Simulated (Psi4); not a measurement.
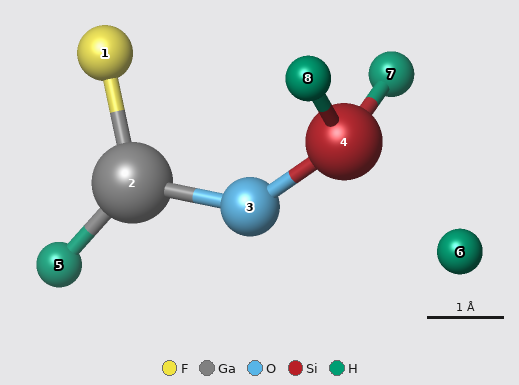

The input geometry (ball-and-stick view, seen at a tilt; atoms are numbered from 1 in the order of the input). Sticks mark near contacts. Bond lengths as drawn: F–Ga 1.75 Å, Ga–H 1.54 Å, Ga–O 1.76 Å, H–Si 1.49 Å and O–Si 1.64 Å.

## Single-point calculation, with input and output: GaSiH4OF (part 1 of 2)

System: GaSiH4OF.
Method: MP2/def2-TZVP, UHF (Psi4 1.11).

Output:
```
Psi4 1.11 release

   => Loading Basis Set <=

    Name: DEF2-TZVP
    Role: ORBITAL
    Keyword: BASIS

         ---------------------------------------------------------
                                   SCF
                              UHF Reference
                        1 Threads,   1525 MiB Core
         ---------------------------------------------------------

  ==> Geometry <==

    Molecular point group: c1
    Full point group: C1

    Geometry (in Angstrom), charge = 0, multiplicity = 1:

       Center              X                  Y                   Z               Mass
    ------------   -----------------  -----------------  -----------------  -----------------
         F           -0.000462214977     0.919394240118    -1.630450977189    18.998403162730
         GA          -0.000462214977     0.919394240118     0.120510022811    68.925573500000
         O           -0.000462214977    -0.703636399359     0.808272190980    15.994914619570
         SI           0.001486512701    -2.255013555957     0.279244165024    27.976926534650
         H           -0.000938899714     2.223693302731     0.932850585792     1.007825032230
         H            0.004121629121    -3.591133047321     2.061652513568     1.007825032230
         H           -1.207129860243    -2.539660347214    -0.539767888224     1.007825032230
         H            1.210341902864    -2.536324891408    -0.540608918352     1.007825032230

  Running in c1 symmetry.

  Rotational constants: A =      0.28031  B =      0.06218  C =      0.05181 [cm^-1]
  Rotational constants: A =   8403.48435  B =   1864.13838  C =   1553.31453 [MHz]
  Nuclear repulsion =  347.847969699710859

  Charge       = 0
  Multiplicity = 1
  Electrons    = 66
  Nalpha       = 33
  Nbeta        = 33

  ==> Algorithm <==

  SCF Algorithm Type is DF.
  DIIS enabled.
  MOM disabled.
  Fractional occupation disabled.
  Guess Type is SAD.
  Energy threshold   = 1.00e-06
  Density threshold  = 1.00e-06
  Integral threshold = 1.00e-12

  ==> Primary Basis <==

  Basis Set: DEF2-TZVP
    Blend: DEF2-TZVP
    Number of shells: 67
    Number of basis functions: 171
    Number of Cartesian functions: 193
    Spherical Harmonics?: true
    Max angular momentum: 3

   => Loading Basis Set <=

    Name: (DEF2-TZVP AUX)
    Role: JKFIT
    Keyword: DF_BASIS_SCF

  ==> Integral Setup <==

  DFHelper Memory: AOs need 0.137 GiB; user supplied 1.118 GiB.
  SCF_SUBTYPE=INCORE selected. In-core MEM_DF algorithm will be used.
  Using in-core AOs.

  ==> MemDFJK: Density-Fitted J/K Matrices <==

    J tasked:                   Yes
    K tasked:                   Yes
    wK tasked:                   No
    Memory [MiB]:              1144
    Algorithm:                 Core
    Schwarz Cutoff:           1E-12
    Mask sparsity (%):       6.1968
    Fitting Condition:        1E-10

   => Auxiliary Basis Set <=

  Basis Set: (DEF2-TZVP AUX)
    Blend: DEF2-UNIVERSAL-JKFIT
    Number of shells: 172
    Number of basis functions: 620
    Number of Cartesian functions: 792
    Spherical Harmonics?: true
    Max angular momentum: 5

  Minimum eigenvalue in the overlap matrix is 2.0461358858E-03.
  Reciprocal condition number of the overlap matrix is 3.7292759424E-04.
    Using symmetric orthogonalization.

  ==> Pre-Iterations <==

  SCF Guess: Superposition of Atomic Densities via on-the-fly atomic UHF (no occupation information).

   -------------------------
    Irrep   Nso     Nmo
   -------------------------
     A        171     171
   -------------------------
    Total     171     171
   -------------------------

  ==> Iterations <==

                           Total Energy        Delta E     RMS |[F,P]|

   @DF-UHF iter SAD: -2383.95700320139895   -2.38396e+03   0.00000e+00
  Mixing beta HOMO/LUMO orbitals (33,34)
   @DF-UHF iter   1: -2387.48233915369656   -3.52534e+00   1.68711e-02 ADIIS/DIIS
   @DF-UHF iter   2: -2385.52099490387900    1.96134e+00   2.53889e-02 ADIIS/DIIS
   @DF-UHF iter   3: -2385.12435162477732    3.96643e-01   2.10160e-02 ADIIS/DIIS
   @DF-UHF iter   4: -2388.87735817289695   -3.75301e+00   2.34100e-03 ADIIS/DIIS
   @DF-UHF iter   5: -2388.93538221724020   -5.80240e-02   5.87344e-04 ADIIS/DIIS
   @DF-UHF iter   6: -2388.93979098609043   -4.40877e-03   1.62290e-04 ADIIS/DIIS
   @DF-UHF iter   7: -2388.94020404663706   -4.13061e-04   6.95800e-05 DIIS
   @DF-UHF iter   8: -2388.94029729688646   -9.32502e-05   2.22942e-05 DIIS
   @DF-UHF iter   9: -2388.94031635031251   -1.90534e-05   8.56174e-06 DIIS
   @DF-UHF iter  10: -2388.94031962369763   -3.27339e-06   4.60488e-06 DIIS
   @DF-UHF iter  11: -2388.94032050741225   -8.83715e-07   2.53403e-06 DIIS
   @DF-UHF iter  12: -2388.94032098404932   -4.76637e-07   1.57383e-06 DIIS
   @DF-UHF iter  13: -2388.94032129804327   -3.13994e-07   1.31646e-06 DIIS
   @DF-UHF iter  14: -2388.94032157016090   -2.72118e-07   1.29788e-06 DIIS
   @DF-UHF iter  15: -2388.94032165887029   -8.87094e-08   1.31045e-06 DIIS
   @DF-UHF iter  16: -2388.94032035834562    1.30052e-06   1.09948e-06 DIIS
   @DF-UHF iter  17: -2388.94031816402230    2.19432e-06   4.62550e-07 DIIS
   @DF-UHF iter  18: -2388.94031793046770    2.33555e-07   1.53368e-07 DIIS
  Energy and wave function converged.

    Negative totally symmetric eigenvalue detected: -0.012024
    Wavefunction unstable!
    Lowest UHF->UHF stability eigenvalues:
       A -0.012024

    Rotating orbitals by 0.5 * pi / 2 radians along unstable eigenvector.
    Running SCF again with the rotated orbitals.
   @DF-UHF iter  19: -2388.62055382261224   -2.38862e+03   1.66336e-03 ADIIS/DIIS
   @DF-UHF iter  20: -2388.86872494717409   -2.48171e-01   8.45971e-04 ADIIS/DIIS
   @DF-UHF iter  21: -2388.91974452658178   -5.10196e-02   3.87801e-04 ADIIS/DIIS
   @DF-UHF iter  22: -2388.93216802433972   -1.24235e-02   2.12335e-04 ADIIS/DIIS
   @DF-UHF iter  23: -2388.93652747371834   -4.35945e-03   1.36937e-04 ADIIS/DIIS
   @DF-UHF iter  24: -2388.93884357580964   -2.31610e-03   8.22250e-05 DIIS
   @DF-UHF iter  25: -2388.94016131743001   -1.31774e-03   3.56699e-05 DIIS
   @DF-UHF iter  26: -2388.94049335049067   -3.32033e-04   1.81467e-05 DIIS
   @DF-UHF iter  27: -2388.94058288606402   -8.95356e-05   1.15611e-05 DIIS
   @DF-UHF iter  28: -2388.94063037094975   -4.74849e-05   6.09497e-06 DIIS
   @DF-UHF iter  29: -2388.94065184784540   -2.14769e-05   2.33083e-06 DIIS
   @DF-UHF iter  30: -2388.94065544009891   -3.59225e-06   9.95602e-07 DIIS
   @DF-UHF iter  31: -2388.94065606128197   -6.21183e-07   3.87071e-07 DIIS
    Wavefunction stable under totally symmetric rotations.
    Lowest totally symmetric eigenvalue: 0.023342
    Lowest UHF->UHF stability eigenvalues:
       A 0.023342

    Stability analysis over.

  ==> Post-Iterations <==

   @Spin Contamination Metric:   1.093839916E-01
   @S^2 Expected:                0.000000000E+00
   @S^2 Observed:                1.093839916E-01
   @S   Expected:                0.000000000E+00
   @S   Observed:                0.000000000E+00

    Orbital Energies [Eh]
    ---------------------

    Alpha Occupied:

       1A   -378.858902     2A    -68.833149     3A    -48.208213
       4A    -42.538959     5A    -42.534528     6A    -42.534071
       7A    -26.250388     8A    -20.565938     9A     -6.441723
      10A     -6.172420    11A     -4.540138    12A     -4.533007
      13A     -4.532494    14A     -4.280152    15A     -4.279755
      16A     -4.276818    17A     -1.534194    18A     -1.340567
      19A     -1.251351    20A     -1.247867    21A     -1.247787
      22A     -1.243739    23A     -1.224668    24A     -0.732712
      25A     -0.668699    26A     -0.623871    27A     -0.613905
      28A     -0.597906    29A     -0.565292    30A     -0.542664
      31A     -0.512638    32A     -0.467503    33A     -0.397375

    Alpha Virtual:

      34A      0.050764    35A      0.083448    36A      0.090857
      37A      0.123925    38A      0.156264    39A      0.176858
      40A      0.179099    41A      0.207624    42A      0.253979
      43A      0.258031    44A      0.302082    45A      0.313865
      46A      0.320879    47A      0.332406    48A      0.342057
      49A      0.352818    50A      0.377064    51A      0.398008
      52A      0.421577    53A      0.433658    54A      0.447009
      55A      0.462799    56A      0.469986    57A      0.502757
      58A      0.514531    59A      0.589244    60A      0.640718
      61A      0.725781    62A      0.726993    63A      0.746038
      64A      0.764654    65A      0.815532    66A      0.841004
      67A      0.846397    68A      0.903746    69A      0.937926
      70A      0.955695    71A      0.964390    72A      1.003302
      73A      1.032903    74A      1.037129    75A      1.104090
      76A      1.106648    77A      1.115741    78A      1.131450
      79A      1.143640    80A      1.172455    81A      1.188655
      82A      1.202176    83A      1.213459    84A      1.230592
      85A      1.265321    86A      1.274586    87A      1.317467
      88A      1.331649    89A      1.350046    90A      1.397316
      91A      1.429718    92A      1.458604    93A      1.467216
      94A      1.528314    95A      1.577235    96A      1.605566
      97A      1.671256    98A      1.807627    99A      1.816540
     100A      1.892405   101A      2.034312   102A      2.041195
     103A      2.057341   104A      2.078427   105A      2.179011
     106A      2.203755   107A      2.223043   108A      2.232252
     109A      2.289281   110A      2.327179   111A      2.346093
     112A      2.364839   113A      2.468614   114A      2.476309
     115A      2.538621   116A      2.541341   117A      2.579310
     118A      2.620474   119A      2.651083   120A      2.666093
     121A      2.703222   122A      2.716474   123A      2.761251
     124A      2.871744   125A      2.929585   126A      2.979705
     127A      3.017723   128A      3.105528   129A      3.130388
     130A      3.214423   131A      3.332215   132A      3.670547
     133A      3.750563   134A      3.777112   135A      3.847643
     136A      3.926265   137A      3.971539   138A      4.142625
     139A      4.368877   140A      4.748920   141A      5.577668
     142A      5.582090   143A      5.625830   144A      5.635763
     145A      5.732746   146A      5.739546   147A      5.818499
     148A      6.105101   149A      6.714066   150A      6.721199
     151A      6.928875   152A      6.960760   153A      7.109262
     154A      7.166592   155A      7.356763   156A      7.436486
     157A      7.436609   158A      7.439781   159A      7.441837
     160A      7.451866   161A      7.490081   162A      7.507393
     163A      7.564500   164A      8.942154   165A      8.963307
     166A      9.156839   167A      9.225167   168A      9.446176
     169A     11.462610   170A     45.201072   171A     58.660602

    Beta Occupied:

       1A   -378.858922     2A    -68.835155     3A    -48.208230
       4A    -42.538961     5A    -42.534541     6A    -42.534092
       7A    -26.250390     8A    -20.566870     9A     -6.441777
      10A     -6.175325    11A     -4.540142    12A     -4.533048
      13A     -4.532554    14A     -4.284073    15A     -4.281380
      16A     -4.280951    17A     -1.534200    18A     -1.342563
      19A     -1.251365    20A     -1.247898    21A     -1.247802
      22A     -1.243762    23A     -1.225356    24A     -0.740782
      25A     -0.671557    26A     -0.624773    27A     -0.613930
      28A     -0.602010    29A     -0.567024    30A     -0.548436
      31A     -0.513214    32A     -0.471356    33A     -0.355261

    Beta Virtual:

      34A      0.050614    35A      0.082498    36A      0.096690
      37A      0.122784    38A      0.153613    39A      0.168929
      40A      0.178070    41A      0.205118    42A      0.250561
      43A      0.256072    44A      0.301537    45A      0.306914
      46A      0.321665    47A      0.331777    48A      0.337546
      49A      0.352228    50A      0.376545    51A      0.400136
      52A      0.421510    53A      0.440666    54A      0.443348
      55A      0.461560    56A      0.462835    57A      0.499561
      58A      0.514151    59A      0.588316    60A      0.642936
      61A      0.723564    62A      0.726306    63A      0.744131
      64A      0.764108    65A      0.815000    66A      0.839207
      67A      0.846342    68A      0.903756    69A      0.936022
      70A      0.955256    71A      0.964336    72A      1.002400
      73A      1.032756    74A      1.036092    75A      1.102386
      76A      1.104019    77A      1.114836    78A      1.124767
      79A      1.141912    80A      1.172114    81A      1.188039
      82A      1.200818    83A      1.212947    84A      1.227984
      85A      1.265697    86A      1.271242    87A      1.310138
      88A      1.328013    89A      1.344560    90A      1.395740
      91A      1.426589    92A      1.456112    93A      1.465280
      94A      1.527240    95A      1.574476    96A      1.602589
      97A      1.669702    98A      1.816485    99A      1.852265
     100A      1.913733   101A      2.033046   102A      2.040074
     103A      2.061477   104A      2.078227   105A      2.181435
     106A      2.204421   107A      2.221853   108A      2.229300
     109A      2.293955   110A      2.335500   111A      2.345621
     112A      2.364427   113A      2.469963   114A      2.475034
     115A      2.538557   116A      2.540984   117A      2.579126
     118A      2.619353   119A      2.649099   120A      2.665419
     121A      2.703166   122A      2.716467   123A      2.771088
     124A      2.889425   125A      2.929371   126A      2.979835
     127A      3.017140   128A      3.105391   129A      3.128890
     130A      3.213855   131A      3.330356   132A      3.670496
     133A      3.750178   134A      3.777111   135A      3.847137
     136A      3.926141   137A      3.971022   138A      4.142517
     139A      4.368858   140A      4.748766   141A      5.577102
     142A      5.581512   143A      5.625342   144A      5.635275
     145A      5.732129   146A      5.739046   147A      5.817854
     148A      6.104639   149A      6.708137   150A      6.720115
     151A      6.927639   152A      6.959570   153A      7.107901
     154A      7.165708   155A      7.355160   156A      7.436461
     157A      7.436615   158A      7.439775   159A      7.441717
     160A      7.451857   161A      7.489936   162A      7.507340
     163A      7.563387   164A      8.942166   165A      8.963315
     166A      9.156823   167A      9.225155   168A      9.446156
     169A     11.459507   170A     45.200446   171A     58.660602

    Final Occupation by Irrep:
              A
    DOCC [    33 ]
    SOCC [     0 ]
    NA   [    33 ]
    NB   [    33 ]

  @DF-UHF Final Energy: -2388.94065606128197

   => Energetics <=

    Nuclear Repulsion Energy =            347.8479696997108590
    One-Electron Energy =               -4025.1875924066498555
    Two-Electron Energy =                1288.3989666456568557
    Total Energy =                      -2388.9406560612819703

  UHF NO Occupations:
  HONO-2 :   31  A 1.9999839
  HONO-1 :   32  A 1.9998390
  HONO-0 :   33  A 1.9439351
  LUNO+0 :   34  A 0.0560649
  LUNO+1 :   35  A 0.0001610
  LUNO+2 :   36  A 0.0000161
  LUNO+3 :   37  A 0.0000152

Computation Completed

Properties will be evaluated at   0.000000,   0.000000,   0.000000 [a0]

Properties computed using the SCF density matrix

 Multipole Moments:

 ------------------------------------------------------------------------------------
     Multipole            Electronic (a.u.)      Nuclear  (a.u.)        Total (a.u.)
 ------------------------------------------------------------------------------------

 L = 1.  Multiply by 2.5417464519 to convert [e a0] to [Debye]
 Dipole X            :         -0.0098773            0.0094857           -0.0003916
 Dipole Y            :         13.8402565          -12.9766290            0.8636275
 Dipole Z            :         -2.4066643            2.5539158            0.1472515
 Magnitude           :                                                    0.8760911

 ------------------------------------------------------------------------------------

	total time  =         21 seconds =       0.35 minutes

    SCF Algorithm Type (re)set to DF.

   => Loading Basis Set <=

    Name: DEF2-TZVP
    Role: ORBITAL
    Keyword: BASIS

         ---------------------------------------------------------
                                   SCF
                              UHF Reference
                        1 Threads,   1525 MiB Core
         ---------------------------------------------------------

  ==> Geometry <==

    Molecular point group: c1
    Full point group: C1

    Geometry (in Angstrom), charge = 0, multiplicity = 1:
```

Time and hardware: the Psi4 run behind this (8 atoms in its input) took 30 s of wall time on one thread of Intel Xeon Platinum 8259CL (Skylake/Cascade Lake). The command was `psi4 -n 1 input.dat output.dat`. The host was shared with other jobs.
